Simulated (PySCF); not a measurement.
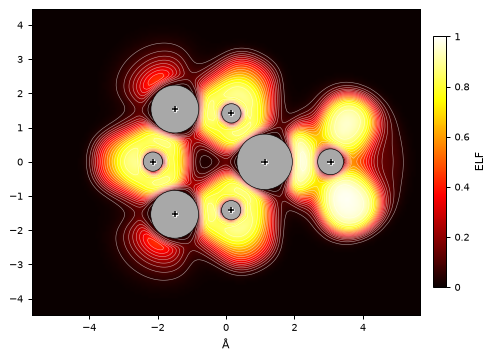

The ELF on a plane through atoms (crosses mark nuclei in the plane; grey discs cover the cores).

Method: PySCF, CAM-B3LYP/def2-SVPD, SCF density, gas phase.

Candidates:
A. BrCl3Ti
B. CH7AlO3Si2
C. CH3Cl3Ti

Question: Which system is this?

Answer: Candidate B: CH7AlO3Si2 on the plane of atoms O3, Al1 and O7, which holds Al, C, O and Si. Si–O (1.66 Å): the ELF peaks at about 0.90 between the atoms; a polar covalent bond. Al–O (1.72 Å): the ELF peaks at about 0.85 in the valence shell of O, 0.6 Å from its nucleus, and is about 0.45 at the midpoint.

Run times: 3 timed runs behind this (TDDFT CAM-B3LYP/def2-SVPD; inputs of 5 to 14 atoms) took 60 s to 9.2 min of wall time each, on one thread of AMD EPYC or Intel Xeon at 2.5 GHz. The hosts were shared with other jobs.
